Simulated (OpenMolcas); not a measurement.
# Excited-state calculation of BF$_{3}$ (part 1 of 3)

- system: BF$_{3}$, SMILES FB(F)F
- method: CASSCF/ANO-XS-VDZP, DKH2 (OpenMolcas 26.06)

The geometry comes from this level: PBE0-D4/def2-TZVP.

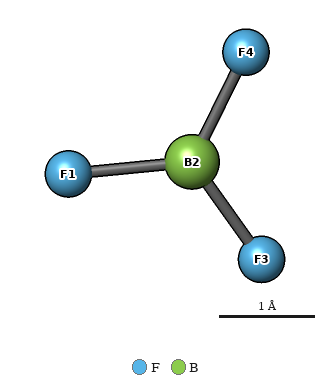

Figure 1. The structure (ball-and-stick view, seen at a tilt; atoms are numbered from 1 in the order of the input). Bond lengths as drawn: B–F 1.31 Å.

Input:
```
&GATEWAY
 COORD
 4
 bohr
 F      1.02776535     0.39824088     2.21906759
 B      0.00003779     0.00000000     0.00001890
 F     -0.50109868    -2.31209881    -0.73627509
 F     -0.52672336     1.91385793    -1.48279250
 BASIS = ANO-XS-MB
 GROUP = NoSym

&SEWARD
 RELATIVISTIC = R02E00

&RASSCF
 FILEORB = $CurrDir/step1.ScfOrb
 ALTER = 1
 1 11 16
 SPIN = 1
 NACTEL = 6 0 0
 INACTIVE = 13
 RAS2 = 4
 CIROOT = 3 3 1
 ORBLISTING = Nothing
>>> COPY $Project.RunFile RUNFIL1
>>> COPY $Project.RasOrb INPORB

&GATEWAY
 COORD
 4
 bohr
 F      1.02776535     0.39824088     2.21906759
 B      0.00003779     0.00000000     0.00001890
 F     -0.50109868    -2.31209881    -0.73627509
 F     -0.52672336     1.91385793    -1.48279250
 BASIS = ANO-XS-VDZP
 GROUP = NoSym
 RICD

&SEWARD
 RELATIVISTIC = R02E00
>>> COPY $Project.RunFile RUNFIL2

&EXPBAS

&RASSCF
 FILEORB = $Project.ExpOrb
 SPIN = 1
 NACTEL = 6 0 0
 INACTIVE = 13
 RAS2 = 4
 CIROOT = 3 3 1
 ORBLISTING = Nothing
 ORBAPPEAR = Compact
```

Run on 1 thread of Arm Neoverse V1, 24 GiB of memory available, shared host.

Launch command:
```bash
export MOLCAS_MEM=1860
pymolcas step2.input > step2.log
```

Log:
```
--- Start Module: gateway ---

                                              &GATEWAY

                       available to each process: 1.9 GB of memory, 1 thread

++    Symmetry information:
      ---------------------

                    Character Table for C1

                             E
                    a        1  x, y, xy, Rz, z, xz, Ry, yz, Rx, I
--

++    Basis set information:
      ----------------------

      Basis set label: F.ANO-XS...2S1P.

      Electronic valence basis set:
      ------------------
      Associated Effective Charge   9.000000 au
      Associated Actual Charge      9.000000 au
      Nuclear Model: Finite nucleus - Gaussian distribution
        Gaussian exponent, Xi/bohr**(-2):  5.35469E+08

      Shell  nPrim  nBasis  Cartesian Spherical Contaminant
         s       8       2        X
         p       4       1        X

      Basis set label: B.ANO-XS...2S1P.

      Electronic valence basis set:
      ------------------
      Associated Effective Charge   5.000000 au
      Associated Actual Charge      5.000000 au
      Nuclear Model: Finite nucleus - Gaussian distribution
        Gaussian exponent, Xi/bohr**(-2):  7.11787E+08

      Shell  nPrim  nBasis  Cartesian Spherical Contaminant
         s       8       2        X
         p       4       1        X

      Basis set label: F.ANO-XS...2S1P.

      Electronic valence basis set:
      ------------------
      Associated Effective Charge   9.000000 au
      Associated Actual Charge      9.000000 au
      Nuclear Model: Finite nucleus - Gaussian distribution
        Gaussian exponent, Xi/bohr**(-2):  5.35469E+08

      Shell  nPrim  nBasis  Cartesian Spherical Contaminant
         s       8       2        X
         p       4       1        X
--

++    Molecular structure info:
      -------------------------

                    ************************************************
                    **** Cartesian Coordinates / bohr, angstrom ****
                    ************************************************

     Center  Label                x              y              z                     x              y              z
        1      F1               1.027765       0.398241       2.219068              0.543870       0.210740       1.174280
        2      B2               0.000038       0.000000       0.000019              0.000020       0.000000       0.000010
        3      F3              -0.501099      -2.312099      -0.736275             -0.265170      -1.223510      -0.389620
        4      F4              -0.526723       1.913858      -1.482792             -0.278730       1.012770      -0.784660

                    ***************************************
                    *    InterNuclear Distances / bohr    *
                    ***************************************

               1 F1            2 B2            3 F3            4 F4
    1 F1       0.000000
    2 B2       2.477700        0.000000
    3 F3       4.291552        2.477714        0.000000
    4 F4       4.291538        2.477712        4.291463        0.000000

                    *******************************************
                    *    InterNuclear Distances / angstrom    *
                    *******************************************

               1 F1            2 B2            3 F3            4 F4
    1 F1       0.000000
    2 B2       1.311142        0.000000
    3 F3       2.270991        1.311150        0.000000
    4 F4       2.270984        1.311149        2.270944        0.000000

                    **************************************
                    *    Valence Bond Angles / degree    *
                    **************************************
                          Atom centers                 Phi
                      1 F1       2 B2       3 F3       120.00
                      1 F1       2 B2       4 F4       120.00
                      3 F3       2 B2       4 F4       120.00
--

            Nuclear Potential Energy            111.10914636 au

--- Stop Module: gateway /rc=_RC_ALL_IS_WELL_ ---

--- Start Module: seward ---

                                              &SEWARD

                       available to each process: 1.9 GB of memory, 1 thread

               SEWARD will generate:
                  Multipole Moment integrals up to order  2
                  Kinetic Energy integrals
                  Nuclear Attraction integrals (finite nuclei - Gaussian type)
                  One-Electron Hamiltonian integrals
                  Velocity integrals
                  Relativistic Douglas-Kroll-Hess integrals:
                    - Parametrization         : EXP
                    - DKH order of Hamiltonian: 2
                    - DKH order of Properties : 0
                         - multipole moment operators
                         - electric potential operators
                         - contact operators
                  Orbital angular momentum around ( -0.0000   0.0000   0.0000 )
                  Velocity quadrupole around ( -0.0000   0.0000   0.0000 )
                  Two-Electron Repulsion integrals

                   Integrals are discarded if absolute value <: 1.00E-14
                   Integral cutoff threshold is set to       <: 1.00E-16

            Nuclear Potential Energy            111.10914636 au

      Basis set specifications :
      Symmetry species         a
      Basis functions           20

--- Stop Module: seward /rc=_RC_ALL_IS_WELL_ ---

--- Start Module: rasscf ---

                                              &RASSCF

                       available to each process: 1.9 GB of memory, 1 thread

      Header of the ONEINT file:
      --------------------------

      OrdInt status: non-squared

      Cartesian coordinates in angstrom:
      -----------------------------------------------------
      No.  Label        X            Y            Z
      -----------------------------------------------------
       1   F1         0.54387000   0.21074000   1.17428000
       2   B2         0.00002000   0.00000000   0.00001000
       3   F3        -0.26517000  -1.22351000  -0.38962000
       4   F4        -0.27873000   1.01277000  -0.78466000
      -----------------------------------------------------
      Nuclear repulsion energy =  111.10914636

++    Wave function specifications:
      -----------------------------

      Number of closed shell electrons          26
      Number of electrons in active shells       6
      Max number of holes in RAS1 space          0
      Max nr of electrons in RAS3 space          0
      Number of inactive orbitals               13
      Number of active orbitals                  4
      Number of secondary orbitals               3
      Spin quantum number                      0.0
      State symmetry                             1
--

++    Orbital specifications:
      -----------------------

      Symmetry species                           1
                                                 a
      Frozen orbitals                            0
      Inactive orbitals                         13
      Active orbitals                            4
      RAS1 orbitals                              0
      RAS2 orbitals                              4
      RAS3 orbitals                              0
      Secondary orbitals                         3
      Deleted orbitals                           0
      Number of basis functions                 20
--

++    CI expansion specifications:
      ----------------------------

      Number of CSFs                            10
      Number of spin combinations               10
      Number of determinants                    16
      Number of root(s) required                 3
      Root chosen for geometry opt.              3
      CI roots used                              1     2     3
      weights                                0.333 0.333 0.333
      highest root included in the CI            3
      max. size of the explicit Hamiltonian     10
--

++    Optimization specifications:
      ----------------------------

      RASSCF algorithm: Conventional
      Maximum number of macro iterations       200
      Maximum number of SX iterations          100
      Threshold for RASSCF energy            1.000E-08
      Threshold for max MO rotation          1.000E-01
      Threshold for max BLB element          1.000E-04
      Level shift parameter                  5.000E-01
      Make Quasi-Newton update
--

      The MO-coefficients are taken from the file:
      step1.ScfOrb
      Title: SCF orbitals

      Total molecular charge    0.00

      Molecular orbitals exchanged:
        In symmetry  1 :  11  16

      ************************************************************************************************************************
      *                                            Wave function control section                                             *
      ************************************************************************************************************************

                                         RASSCF iterations: Energy and convergence statistics
                                         ----------------------------------------------------

          iter iter root      energy       change     param      element    value   shift minimum  type update hh:mm:ss
 Nr of preliminary CI iterations:   1
        1   1    7    0  -322.80872468    0.00E+00  -1.74E-02   10  19 1 -5.24E-02*  0.19   0.00    SX    NO    0:00:00
        2   1    5    0  -322.81319925   -4.47E-03* -4.30E-03    8  18 1 -1.19E-02*  0.19   0.00    SX    NO    0:00:00
        3   1    5    0  -322.81342317   -2.24E-04* -1.85E-03    8  18 1 -5.13E-03*  0.19   0.00    SX    NO    0:00:00
        4   1    4    0  -322.81345560   -3.24E-05* -6.98E-04    8  18 1 -1.94E-03*  0.19   0.00    SX    NO    0:00:00
        5   1    4    0  -322.81345990   -4.30E-06* -3.03E-04    8  18 1 -7.77E-04*  0.19   1.43    LS   YES    0:00:00
        6   1    4    0  -322.81346059   -6.91E-07* -1.55E-04    8  18 1 -2.60E-04*  0.19   1.34    QN   YES    0:00:00
        7   1    4    0  -322.81346070   -1.17E-07*  2.04E-05   13  19 1 -4.16E-05   0.19   1.09    QN   YES    0:00:00
        8   1    4    0  -322.81346071   -3.30E-09  -7.58E-06    9  20 1 -7.10E-06   0.19   1.19    QN   YES    0:00:00
      Convergence after  8 iterations
        9   1    4    0  -322.81346071   -1.75E-10  -7.58E-06   17  18 1 -1.93E-06   0.19   1.19    QN   YES    0:00:00

      ************************************************************************************************************************
                                                      Wave function printout:
                       occupation of active orbitals, and spin coupling of open shells (u,d: Spin up or down)
      ************************************************************************************************************************

      Note: transformation to natural orbitals
      has been made, which may change the order of the CSFs.

      printout of CI-coefficients larger than  0.05 for root  1
      energy=    -323.155199
      conf/sym  1111     Coeff  Weight
             1  2220  -0.99104 0.98216
             2  22ud   0.11913 0.01419

      printout of CI-coefficients larger than  0.05 for root  2
      energy=    -322.642596
      conf/sym  1111     Coeff  Weight
             4  2u2d  -0.98273 0.96577
             5  2ud2  -0.08269 0.00684
             9  ud22  -0.16466 0.02711

      printout of CI-coefficients larger than  0.05 for root  3
      energy=    -322.642587
      conf/sym  1111     Coeff  Weight
             6  u22d   0.98273 0.96576
             7  u2d2   0.08270 0.00684
             8  2022   0.11645 0.01356
            10  0222  -0.11644 0.01356

      Natural orbitals and occupation numbers for root  1
      sym 1:   1.997031   1.997031   1.997825   0.008112

      Natural orbitals and occupation numbers for root  2
      sym 1:   1.999860   0.988234   2.000000   1.011906

      Natural orbitals and occupation numbers for root  3
      sym 1:   0.850868   1.972986   2.000000   1.176145

      ************************************************************************************************************************
      *                                                    Final results                                                     *
      ************************************************************************************************************************

++    Final optimization conditions:
      ------------------------------

      Average CI energy                            -322.81346071
      RASSCF energy for state  3                   -322.64258691
      Super-CI energy                                -0.00000000
      RASSCF energy change                           -0.00000000
      Max change in MO coefficients              -7.037E-06
      Max non-diagonal density matrix element    -7.578E-06
      Maximum BLB matrix element                 -1.930E-06
      (orbital pair  17,  18 in symmetry   1)
      Norm of electronic gradient            1.655E-01
--

      Final state energy(ies):
      ------------------------

::    RASSCF root number  1 Total energy:   -323.15519913
::    RASSCF root number  2 Total energy:   -322.64259609
::    RASSCF root number  3 Total energy:   -322.64258691
      Von Neumann Entropy (Root   1) =  0.03808

      Mulliken population analysis for root number:  1
      -----------------------------------------------

++    Molecular charges:
      ------------------

      Mulliken charges per centre
      ---------------------------
```

Cost: the OpenMolcas run behind this (4 atoms in its input) took 6 s on one thread of Arm Neoverse V1. The machine was shared with other jobs.
